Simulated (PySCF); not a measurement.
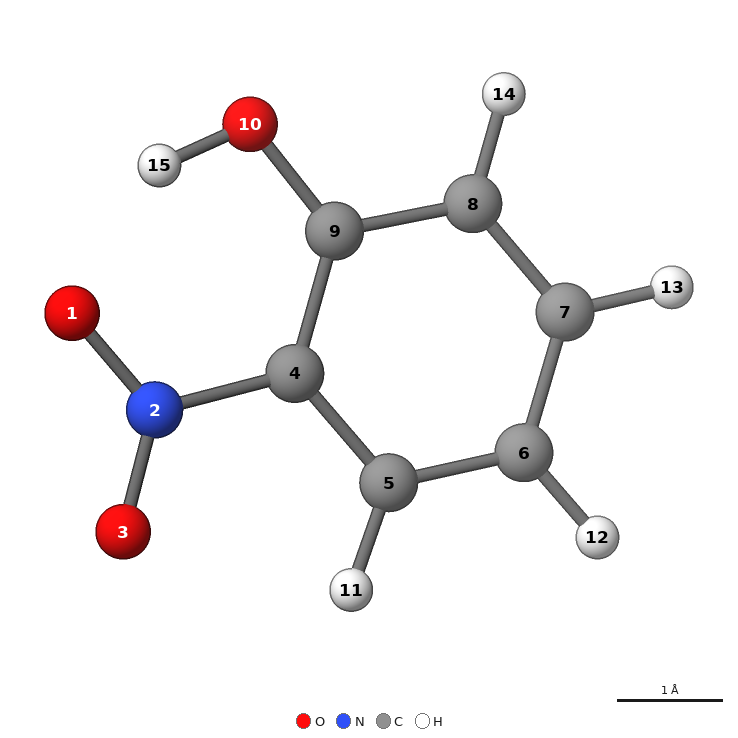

Numbered structure. The geometry was computed by an optimisation with PBE0-D3(BJ)/def2-SVP. No frequency run is at hand to confirm it as a minimum.

List the bonds and their lengths.

```tsv
bond	length (Å)	order
O1–N2	1.233	delocalised
N2–O3	1.205	delocalised
N2–C4	1.444	single
C4–C5	1.400	aromatic
C4–C9	1.416	aromatic
C5–C6	1.381	aromatic
C5–H11	1.090	single
C6–C7	1.404	aromatic
C6–H12	1.091	single
C7–C8	1.383	aromatic
C7–H13	1.093	single
C8–C9	1.407	aromatic
C8–H14	1.091	single
C9–O10	1.320	single
O10–H15	0.988	single
```

Timing: the PBE0-D3(BJ)/def2-SVP geometry optimisation behind this (15 atoms in its input) took 2.3 min (wall time) on one thread of Arm Neoverse V1, with a peak memory of 0.68 GiB. The host was shared, so the time is rough.
